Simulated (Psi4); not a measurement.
Run report: BCl2 (charge +1), energy and gradient calculation

The run: energy and gradient calculation of BCl2, charge +1, multiplicity 3. Method and program: HSE06/cc-pVTZ, UKS (Psi4 1.11).

The run did not end well. The geometry is that of the parent species in another charge or spin state. The geometry comes from this level: PBE0-D4/def2-TZVP.

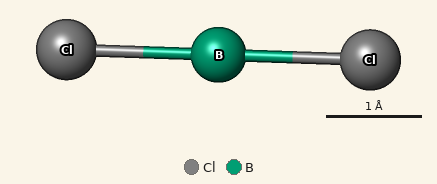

*The input geometry (ball-and-stick view, seen at a tilt).*

Bond lengths as drawn: B–Cl 1.61 Å.

Input (run.py)
```python
import psi4

psi4.set_memory('2200 MB')
psi4.set_num_threads(1)
psi4.core.set_output_file('psi4.out', False)

with open('bcl2.xyz') as f:
    atoms = ''.join(f.readlines()[2:])
geom = psi4.geometry('1 3\n' + atoms + 'symmetry c1')

options = {'basis': 'cc-pVTZ', 'reference': 'uks', 'puream': True, 'e_convergence': 1e-09, 'd_convergence': 1e-08, 'scf_type': 'pk', 'dft_radial_points': 99, 'dft_spherical_points': 590, 'maxiter': 100}
psi4.set_options(options)

E, wfn = psi4.gradient('hse06', molecule=geom, return_wfn=True)
print('gradient / Eh bohr^-1')
print(E.np.round(6))
print(f'energy = {wfn.energy():.10f} Eh')
```

File bcl2.xyz
```
3
BCl2
Cl    -1.267920     0.785680    -0.605300
B      0.000010     0.000020     0.000000
Cl     1.267910    -0.785700     0.605290
```

Launched with:
```bash
python run.py
```

What the program printed
```
gradient() will perform analytic gradient computation.

   => Loading Basis Set <=

    Name: CC-PVTZ
    Role: ORBITAL
    Keyword: BASIS

         ---------------------------------------------------------
                                   SCF
                              UKS Reference
                        1 Threads,   2098 MiB Core
         ---------------------------------------------------------

  ==> Geometry <==

    Molecular point group: c1
    Full point group: C1

    Geometry (in Angstrom), charge = 1, multiplicity = 3:

       Center              X                  Y                   Z               Mass
    ------------   -----------------  -----------------  -----------------  -----------------
         CL           0.000028859091     0.000004994126    -1.609751174734    34.968852682000
         B            0.000028859091     0.000004994126    -0.000000818157    11.009305360000
         CL          -0.000037944850    -0.000006566435     1.609751432316    34.968852682000

  Running in c1 symmetry.

  Rotational constants: A = 1542295027.16651  B =      0.09302  C =      0.09302 [cm^-1]
  Rotational constants: A = 46236841715542.41406  B =   2788.61301  C =   2788.61301 [MHz]
  Nuclear repulsion =  103.386300936329633

  Charge       = 1
  Multiplicity = 3
  Electrons    = 38
  Nalpha       = 20
  Nbeta        = 18

  ==> Algorithm <==

  SCF Algorithm Type is PK.
  DIIS enabled.
  MOM disabled.
  Fractional occupation disabled.
  Guess Type is SAD.
  Energy threshold   = 1.00e-09
  Density threshold  = 1.00e-08
  Integral threshold = 1.00e-12

  ==> Primary Basis <==

  Basis Set: CC-PVTZ
    Blend: CC-PVTZ
    Number of shells: 34
    Number of basis functions: 98
    Number of Cartesian functions: 113
    Spherical Harmonics?: true
    Max angular momentum: 3

  ==> DFT Potential <==

   => LibXC <=

    Version 7.1.2

   => Composite Functional: HSE06 <=

    HSE06 Hyb-GGA Exchange-Correlation Functional

    Deriv               =              1
    GGA                 =           TRUE
    Meta                =          FALSE

    Exchange Hybrid     =           TRUE
    MP2 Hybrid          =          FALSE

   => Exchange Functionals <=

    1.0000   short-range part of the PBE (default w=0 gives PBEh) [omega = 0.1100]
    -0.2500   short-range part of the PBE (default w=0 gives PBEh) [omega = 0.1100]

   => Exact (HF) Exchange <=

    -0.2500            HF,LR [omega = 0.1100]
    0.2500               HF

   => Correlation Functionals <=

    1.0000   Perdew, Burke & Ernzerhof

   => LibXC Density Thresholds  <==

    XC_HYB_GGA_XC_HSE06:  1.00E-15

   => Molecular Quadrature <=

    Radial Scheme          =       TREUTLER
    Pruning Scheme         =           NONE
    Nuclear Scheme         =       TREUTLER

    Blocking Scheme        =         OCTREE
    BS radius alpha        =              1
    Pruning alpha          =              1
    Radial Points          =             99
    Spherical Points       =            590
    Total Points           =         164134
    Total Blocks           =           1298
    Max Points             =            256
    Max Functions          =             98
    Weights Tolerance      =       1.00E-15

  ==> Integral Setup <==

  Using in-core PK algorithm.
   Calculation information:
      Number of atoms:                   3
      Number of AO shells:              34
      Number of primitives:            146
      Number of atomic orbitals:       113
      Number of basis functions:        98

      Integral cutoff                 1.00e-12
      Number of threads:                 1

  Performing in-core PK
  Using 35305578 doubles for integral storage.
  We computed 175264 shell quartets total.
  Whereas there are 177310 unique shell quartets.

  Computing range-separated integrals for PK
  We computed 175264 wK shell quartets total.
  Whereas there are 177310 wK unique shell quartets.

  ==> DiskJK: Disk-Based J/K Matrices <==

    J tasked:                  Yes
    K tasked:                  Yes
    wK tasked:                 Yes
    Omega:               1.100E-01
    Memory [MiB]:             1159
    Schwarz Cutoff:          1E-12

  Cached 100.0% of DFT collocation blocks in 0.404 [GiB].

  Minimum eigenvalue in the overlap matrix is 1.1872076761E-03.
  Reciprocal condition number of the overlap matrix is 2.7485235808E-04.
    Using symmetric orthogonalization.

  ==> Pre-Iterations <==

  SCF Guess: Superposition of Atomic Densities via on-the-fly atomic UHF (no occupation information).

   -------------------------
    Irrep   Nso     Nmo
   -------------------------
     A         98      98
   -------------------------
    Total      98      98
   -------------------------

  ==> Iterations <==

                        Total Energy        Delta E     RMS |[F,P]|

   @UKS iter SAD:  -945.08452521412141   -9.45085e+02   0.00000e+00
   @UKS iter   1:  -944.43114794769826    6.53377e-01   3.56073e-03 ADIIS/DIIS
   @UKS iter   2:  -944.38677087444853    4.43771e-02   4.38131e-03 ADIIS/DIIS
   @UKS iter   3:  -944.49814748479366   -1.11377e-01   4.43682e-04 ADIIS/DIIS
   @UKS iter   4:  -944.49948409186879   -1.33661e-03   1.19569e-04 ADIIS/DIIS
   @UKS iter   5:  -944.49994741945693   -4.63328e-04   7.48449e-05 DIIS
   @UKS iter   6:  -944.50025009351680   -3.02674e-04   5.40105e-05 DIIS
   @UKS iter   7:  -944.50045075351477   -2.00660e-04   7.26515e-05 DIIS
   @UKS iter   8:  -944.50050645429428   -5.57008e-05   3.39103e-05 DIIS
   @UKS iter   9:  -944.50053618931508   -2.97350e-05   3.55273e-06 DIIS
   @UKS iter  10:  -944.50053664316476   -4.53850e-07   9.68363e-07 DIIS
   @UKS iter  11:  -944.50053672632691   -8.31621e-08   3.50474e-07 DIIS
   @UKS iter  12:  -944.50053672990737   -3.58045e-09   7.09717e-08 DIIS
   @UKS iter  13:  -944.50053672994818   -4.08136e-11   3.02981e-08 DIIS
   @UKS iter  14:  -944.50053672995841   -1.02318e-11   5.16458e-09 DIIS
  Energy and wave function converged.

  ==> Post-Iterations <==

   Electrons on quadrature grid:
      Nalpha   =   20.0000001132 ; deviation = 1.132e-07
      Nbeta    =   18.0000001021 ; deviation = 1.021e-07
      Ntotal   =   38.0000002153 ; deviation = 2.153e-07

   @Spin Contamination Metric:   7.531964705E-03
   @S^2 Expected:                2.000000000E+00
   @S^2 Observed:                2.007531965E+00
   @S   Expected:                1.000000000E+00
   @S   Observed:                1.000000000E+00

    Orbital Energies [Eh]
    ---------------------

    Alpha Occupied:

       1A   -102.069153     2A   -102.069149     3A     -9.861772
       4A     -9.861768     5A     -7.597172     6A     -7.597172
       7A     -7.589752     8A     -7.589748     9A     -7.585286
      10A     -7.585284    11A     -7.098155    12A     -1.188717
      13A     -1.175848    14A     -0.789842    15A     -0.740681
      16A     -0.706091    17A     -0.671138    18A     -0.663623
      19A     -0.629193    20A     -0.383404

    Alpha Virtual:

      21A     -0.301195    22A     -0.245785    23A     -0.111327
      24A     -0.082852    25A     -0.067163    26A     -0.043232
      27A     -0.032993    28A      0.024608    29A      0.025999
      30A      0.027239    31A      0.041792    32A      0.067192
      33A      0.140068    34A      0.140591    35A      0.147960
      36A      0.164757    37A      0.179972    38A      0.199133
      39A      0.228969    40A      0.308701    41A      0.326122
      42A      0.329178    43A      0.388539    44A      0.411254
      45A      0.574160    46A      0.684759    47A      0.775645
      48A      0.789328    49A      0.805687    50A      0.849969
      51A      0.991127    52A      1.014728    53A      1.063265
      54A      1.274244    55A      1.291320    56A      1.294520
      57A      1.296334    58A      1.370005    59A      1.371783
      60A      1.450609    61A      1.452410    62A      1.469479
      63A      1.485914    64A      1.502881    65A      1.583601
      66A      1.584237    67A      1.657792    68A      1.659719
      69A      1.685029    70A      1.752525    71A      1.752538
      72A      1.812996    73A      1.813295    74A      1.843545
      75A      1.864343    76A      1.883684    77A      1.884655
      78A      1.956605    79A      1.960038    80A      1.979405
      81A      2.001802    82A      2.022292    83A      2.040357
      84A      2.059264    85A      2.213289    86A      2.280292
      87A      2.332653    88A      2.335351    89A      2.733753
      90A      2.745588    91A      2.764742    92A      2.892742
      93A      3.290751    94A      3.306894    95A      3.387726
      96A      4.567463    97A      5.887904    98A      6.736480

    Beta Occupied:

       1A   -102.064843     2A   -102.064840     3A     -9.857376
       4A     -9.857375     5A     -7.588042     6A     -7.588038
       7A     -7.582994     8A     -7.582993     9A     -7.581208
      10A     -7.581207    11A     -7.086928    12A     -1.155348
      13A     -1.143831    14A     -0.760380    15A     -0.725100
      16A     -0.660867    17A     -0.619902    18A     -0.611097

    Beta Virtual:

      19A     -0.553210    20A     -0.284615    21A     -0.248996
      22A     -0.212531    23A     -0.093790    24A     -0.074404
      25A     -0.054149    26A     -0.026881    27A     -0.016071
      28A      0.044893    29A      0.056381    30A      0.056641
      31A      0.059522    32A      0.078811    33A      0.169148
      34A      0.173987    35A      0.175830    36A      0.184917
      37A      0.205433    38A      0.219352    39A      0.239675
      40A      0.323668    41A      0.364272    42A      0.365622
      43A      0.416566    44A      0.433462    45A      0.587210
      46A      0.713924    47A      0.793270    48A      0.806757
      49A      0.817746    50A      0.871792    51A      1.026638
      52A      1.054576    53A      1.076239    54A      1.294942
      55A      1.315513    56A      1.321743    57A      1.322754
      58A      1.415863    59A      1.416082    60A      1.475485
      61A      1.504294    62A      1.505889    63A      1.506649
      64A      1.517677    65A      1.609494    66A      1.610879
      67A      1.690121    68A      1.691141    69A      1.696064
      70A      1.787787    71A      1.788018    72A      1.851096
      73A      1.851341    74A      1.867922    75A      1.879138
      76A      1.913316    77A      1.913983    78A      1.962609
      79A      1.984981    80A      1.998032    81A      2.026192
      82A      2.038647    83A      2.063499    84A      2.075821
      85A      2.230013    86A      2.300438    87A      2.362191
      88A      2.363762    89A      2.741768    90A      2.769479
      91A      2.787536    92A      2.909423    93A      3.312991
      94A      3.332292    95A      3.401224    96A      4.580945
      97A      5.900922    98A      6.753651

    Final Occupation by Irrep:
              A
    DOCC [    18 ]
    SOCC [     2 ]
    NA   [    20 ]
    NB   [    18 ]

  @UKS Final Energy:  -944.50053672995841

   => Energetics <=

    Nuclear Repulsion Energy =            103.3863009363296328
    One-Electron Energy =               -1497.5105634450137586
    Two-Electron Energy =                 495.4918131560762049
    DFT Exchange-Correlation Energy =     -45.8680873773504914
    Empirical Dispersion Energy =           0.0000000000000000
    VV10 Nonlocal Energy =                  0.0000000000000000
    Total Energy =                       -944.5005367299584123

  UHF NO Occupations:
  HONO-2 :   18  A 1.9985409
  HONO-1 :   19  A 1.0000000
  HONO-0 :   20  A 1.0000000
  LUNO+0 :   21  A 0.0014591
  LUNO+1 :   22  A 0.0008826
  LUNO+2 :   23  A 0.0006967
  LUNO+3 :   24  A 0.0005083

Computation Completed

Properties will be evaluated at   0.000000,   0.000000,   0.000000 [a0]

Properties computed using the SCF density matrix

 Multipole Moments:

 ------------------------------------------------------------------------------------
     Multipole            Electronic (a.u.)      Nuclear  (a.u.)        Total (a.u.)
 ------------------------------------------------------------------------------------

 L = 1.  Multiply by 2.5417464519 to convert [e a0] to [Debye]
 Dipole X            :         -0.0000158           -0.0000192           -0.0000350
 Dipole Y            :          0.0000116           -0.0000033            0.0000083
 Dipole Z            :          0.0000034            0.0000005            0.0000039
 Magnitude           :                                                    0.0000362

 ------------------------------------------------------------------------------------

	total time  =        102 seconds =       1.70 minutes

         ------------------------------------------------------------
                                   SCF GRAD
         ------------------------------------------------------------

  ==> Geometry <==

    Molecular point group: c1
    Full point group: C1

    Geometry (in Angstrom), charge = 1, multiplicity = 3:

       Center              X                  Y                   Z               Mass
    ------------   -----------------  -----------------  -----------------  -----------------
         CL           0.000028859091     0.000004994126    -1.609751174734    34.968852682000
         B            0.000028859091     0.000004994126    -0.000000818157    11.009305360000
         CL          -0.000037944850    -0.000006566435     1.609751432316    34.968852682000

  Nuclear repulsion =  103.386300936329633

  ==> Basis Set <==

  Basis Set: CC-PVTZ
    Blend: CC-PVTZ
    Number of shells: 34
    Number of basis functions: 98
    Number of Cartesian functions: 113
    Spherical Harmonics?: true
    Max angular momentum: 3

  ==> DirectJKGrad: Integral-Direct SCF Gradients <==

    Gradient:                    1
    J tasked:                  Yes
    K tasked:                  Yes
    wK tasked:                 Yes
    Omega:               1.100E-01
    Integrals threads:           1
    Schwarz Cutoff:          1E-12
```

Outcome

| quantity | value |
| --- | --- |
| outcome | stopped at the time limit |
| hardware | 1 thread of Intel Xeon @ 2.50GHz (Skylake/Cascade Lake), 189 GiB of memory available, shared host |
| wall time | 4 min |
| peak memory | 1.1 GiB |

Diagnosis

The run was cut off by its time limit, so the output is incomplete.
